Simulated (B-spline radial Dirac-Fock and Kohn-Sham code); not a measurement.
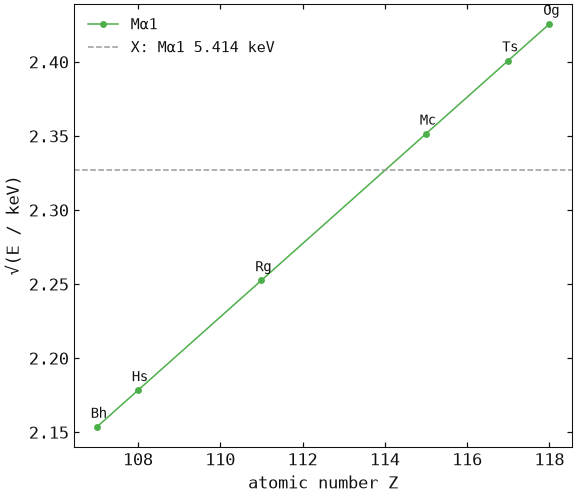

A Moseley plot: square roots of X-ray line energies of free neutral atoms against atomic number. Computed with a B-spline radial atomic code: Dirac–Fock ΔSCF (average of configuration, Fermi nucleus, Breit and QED terms, no correlation).

Q: The dashed line marks the Mα1 energy of an element X that is left out of the plot. Which element is it?

A: Flerovium, Z = 114: Mα1 = 5.414 keV falls between Rg (5.074 keV) and Mc (5.529 keV), and √E is nearly linear in Z.
